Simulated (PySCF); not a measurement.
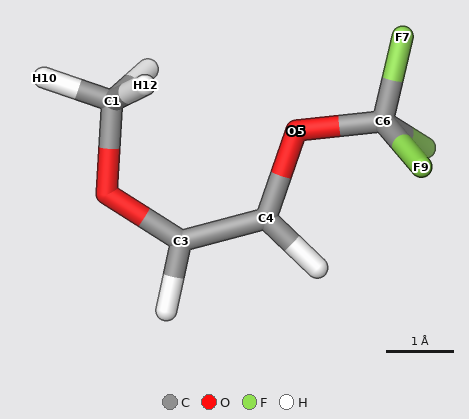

**Figure 1.** The input geometry (stick view, seen on its broad side; atoms are numbered from 1 in the order of the input).

Run report: C$_{4}$H$_{5}$F$_{3}$O$_{2}$, spin–spin coupling calculation

The run: spin–spin coupling calculation of C$_{4}$H$_{5}$F$_{3}$O$_{2}$. Method and program: PW91/cc-pVDZ indirect spin-spin coupling, non-relativistic, IEF-PCM cyclohexane (PySCF 2.14.0).

The geometry comes from this level: GFN2-xTB. It belongs to a series of runs on one base structure; here: solvent cyclohexane; PW91/cc-pVDZ; level_shift 0.2. Figures and captions count atoms from 1; the log counts them from 0 in places.

**The input**
```
{"job": {"kind": "j", "xc": "PW91", "basis": "cc-pVDZ", "solvent": "cyclohexane", "scf": {"level_shift": 0.2}}, "charge": 0, "multiplicity": 1}
C     -2.103333     0.316928    -0.330854
O     -1.929240    -0.345952     0.908528
C     -0.691963    -0.645237     1.317660
C      0.504250    -0.442938     0.775613
O      0.713019     0.199293    -0.473780
C      1.968233     0.308181    -0.844879
F      2.029746     0.921648    -2.020753
F      2.602301    -0.871878    -0.982891
F      2.731800     1.016413     0.008941
H     -3.178145     0.449887    -0.442954
H     -1.717124    -0.282319    -1.157126
H     -1.608463     1.289631    -0.332004
H     -0.721659    -1.146212     2.275987
H      1.399900    -0.767918     1.276347
```

The first line tells a small driver script what to run in PySCF; the rest is the geometry in Å.

Machine: 1 CPU thread, shared host.

Run as:
```bash
OMP_NUM_THREADS=1 python <driver script> task.json out
```

**What the program printed**
```
final grid: 128920 points
cycle   1  E = -604.9380354180  dE =  1.601e+00  |g| = 1.243e+00  |ddm| = 6.946e+00
cycle   2  E = -604.7364078535  dE =  2.016e-01  |g| = 1.736e+00  |ddm| = 3.909e+00
cycle   3  E = -605.2009123663  dE = -4.645e-01  |g| = 3.060e-01  |ddm| = 1.805e+00
cycle   4  E = -605.2175811675  dE = -1.667e-02  |g| = 6.399e-02  |ddm| = 3.807e-01
cycle   5  E = -605.2183849449  dE = -8.038e-04  |g| = 1.320e-02  |ddm| = 9.292e-02
cycle   6  E = -605.2184178054  dE = -3.286e-05  |g| = 5.970e-03  |ddm| = 2.304e-02
cycle   7  E = -605.2184240139  dE = -6.209e-06  |g| = 1.721e-03  |ddm| = 8.938e-03
cycle   8  E = -605.2184245822  dE = -5.682e-07  |g| = 4.536e-04  |ddm| = 2.650e-03
cycle   9  E = -605.2184246238  dE = -4.158e-08  |g| = 1.851e-04  |ddm| = 9.283e-04
cycle  10  E = -605.2184246304  dE = -6.645e-09  |g| = 3.987e-05  |ddm| = 2.951e-04
cycle  11  E = -605.2184246310  dE = -5.787e-10  |g| = 1.640e-05  |ddm| = 1.105e-04
level shift removed, Fock matrix diagonalised once more
converged SCF energy = -605.2184246310

Indirect spin-spin couplings (Hz)
  i      j    bonds     total        FC       PSO       DSO        SD
  0 C    7 F    6      0.245     0.271     0.116    -0.140    -0.001
  0 C    8 F    6      0.244     0.269     0.116    -0.140    -0.001
  0 C    9 H    1    134.937   134.165    -0.013     0.785         -
  0 C   10 H    1    138.407   137.614    -0.090     0.883         -
  0 C   11 H    1    138.421   137.628    -0.090     0.883         -
  0 C   12 H    3      8.042     8.314     0.361    -0.633         -
  0 C   13 H    4     -0.216    -0.075     0.232    -0.374         -
  1 O    6 F    5     -0.252    -0.335     0.038     0.100    -0.055
  1 O    9 H    2    -11.344   -10.722    -0.672     0.050         -
  1 O   10 H    2     -1.657    -1.151    -0.602     0.097         -
  1 O   11 H    2     -1.655    -1.149    -0.603     0.097         -
  1 O   12 H    2    -17.055   -17.215     0.050     0.110         -
  1 O   13 H    3     -0.081    -1.008     0.667     0.260         -
  2 C    6 F    4      0.691    -0.690     1.043    -0.273     0.611
  2 C    9 H    3      7.905     8.178     0.331    -0.603         -
  2 C   10 H    3      0.926     1.034    -0.071    -0.037         -
  2 C   11 H    3      0.935     1.043    -0.072    -0.036         -
  2 C   12 H    1    171.966   171.002    -0.172     1.137         -
  2 C   13 H    2     10.263    11.208    -0.729    -0.215         -
  3 C    6 F    3      1.006     0.921    -0.132    -0.409     0.626
  3 C    7 F    3      2.979     3.191    -0.255     0.143    -0.101
  3 C    8 F    3      2.930     3.142    -0.254     0.143    -0.101
  3 C    9 H    4     -0.691    -0.448     0.129    -0.372         -
  3 C   10 H    4      0.589     0.639    -0.190     0.141         -
  3 C   11 H    4      0.587     0.637    -0.191     0.141         -
  3 C   12 H    2     18.476    19.328    -0.635    -0.217         -
  3 C   13 H    1    175.190   174.379    -0.467     1.277         -
  4 O    6 F    2    -46.020   -52.526     7.090    -0.066    -0.519
  4 O    7 F    2     -0.084    -4.398     7.245    -0.009    -2.922
  4 O    8 F    2     -0.128    -4.432     7.238    -0.009    -2.924
  4 O    9 H    5     -1.488    -1.524    -0.045     0.082         -
  4 O   10 H    5     -1.059    -0.978     0.246    -0.328         -
  4 O   11 H    5     -1.056    -0.975     0.246    -0.328         -
  4 O   12 H    3     -6.367    -6.741     0.167     0.206         -
  4 O   13 H    2     -1.197    -0.679    -0.543     0.024         -
  5 C    6 F    1   -212.816  -187.455   -32.133     1.716     5.056
  5 C    7 F    1   -278.444  -255.141   -30.337     1.721     5.312
  5 C    8 F    1   -278.352  -255.051   -30.334     1.721     5.312
  5 C    9 H    6      0.250     0.291     0.163    -0.204         -
  5 C   10 H    6      0.196     0.139     0.000     0.056         -
  5 C   11 H    6      0.195     0.138     0.000     0.056         -
  5 C   12 H    4      1.233     1.247     0.223    -0.236         -
  5 C   13 H    3      2.846     2.701    -0.347     0.492         -
  6 F    7 F    2     33.715    64.785   -64.360    -0.102    33.392
  6 F    8 F    2     34.282    65.374   -64.407    -0.102    33.416
  6 F    9 H    7     -0.198     0.013     0.365    -0.557    -0.019
  6 F   12 H    5      1.846     1.926     1.090    -1.245     0.075
  6 F   13 H    4      0.963     2.623     0.213    -1.699    -0.174
  7 F    8 F    2     21.623    88.845  -101.932     0.040    34.671
  7 F   11 H    7      0.196     0.233     0.602    -0.751     0.111
  7 F   12 H    5     -0.470    -0.175     0.342    -0.643     0.005
  7 F   13 H    4      1.076     0.507    -0.503     1.340    -0.268
  8 F   10 H    7      0.198     0.236     0.602    -0.751     0.111
  8 F   12 H    5     -0.472    -0.176     0.342    -0.643     0.005
  8 F   13 H    4      1.094     0.522    -0.501     1.339    -0.266
  9 H   10 H    2     -8.197    -7.667     1.867    -2.397         -
  9 H   11 H    2     -8.187    -7.656     1.867    -2.398         -
  9 H   12 H    4     -0.718    -0.105     1.392    -2.005         -
  9 H   13 H    5     -0.391     0.182     1.100    -1.673         -
 10 H   11 H    2     -7.640    -7.283     1.637    -1.995         -
 10 H   12 H    4     -1.176    -0.526     1.229    -1.879         -
 10 H   13 H    5     -0.811    -0.371     0.778    -1.218         -
 11 H   12 H    4     -1.175    -0.525     1.228    -1.878         -
 11 H   13 H    5     -0.810    -0.369     0.778    -1.219         -
 12 H   13 H    3      2.686     2.580    -0.064     0.170         -
```

**Key numbers**

```json
{"quantity": "outcome", "value": "converged"}
{"quantity": "total energy", "value": "−605.218425 hartree"}
{"quantity": "HOMO", "value": "−5.26 eV"}
{"quantity": "LUMO", "value": "−0.09 eV"}
{"quantity": "dipole moment", "value": "1.72 D"}
{"quantity": "wall time", "value": "14 s"}
{"quantity": "peak memory", "value": "0.73 GiB"}
```

Settings chosen away from the usual ones: solvent cyclohexane; PW91/cc-pVDZ; level_shift 0.2.

Hardware: one thread of Intel Xeon 6975P-C. The machine was shared with other jobs.
